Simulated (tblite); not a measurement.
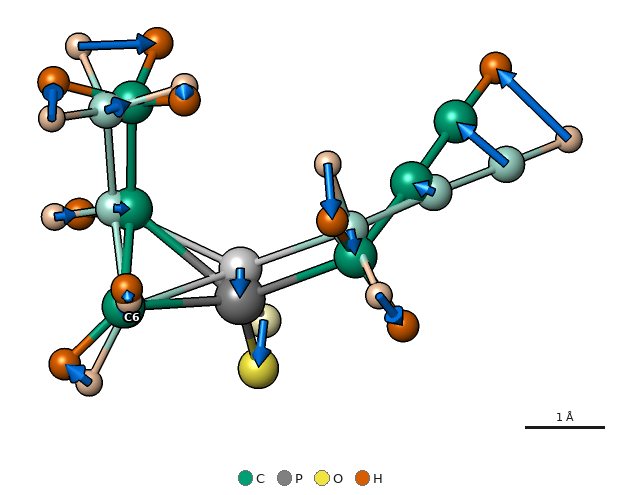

This is a relaxation of C$_{6}$H$_{9}$OP. The starting structure is drawn faded, the final one solid; blue arrows show the displacements, at their true length. The two geometries are superimposed by the best rigid fit.

A ball-and-stick model, seen at a tilt.

Level of theory: GFN2-xTB geometry optimisation, gas phase (tblite 0.8.0). 

### Describe the change and its energy.

After 143 geometry steps the energy has fallen by 0.540 eV. The atom that moves furthest after the best rigid fit is an H atom (1.31 Å). By element the largest moves are H 1.31 Å, C 0.86 Å, O 0.65 Å, P 0.40 Å. Some distances before and after: C–H 1.141 → 1.081 Å, C–C 1.514 → 1.568 Å, C–P 1.795 → 1.843 Å, C–H 1.126 → 1.087 Å. Bond angles that change, for instance: P–C–C 117.7° → 126.2°, C–P–C 121.9° → 113.8°, P–C–H 119.0° → 113.1°. Among other motions, torsion angles change about C–P by about 40°, C–C by about 30°.

Cost: the GFN2-xTB geometry optimisation behind this (17 atoms in its input) took 11 s of wall time on one thread of Intel Xeon at 2.5 GHz, with a peak memory of 0.18 GiB. The host was shared with other jobs.
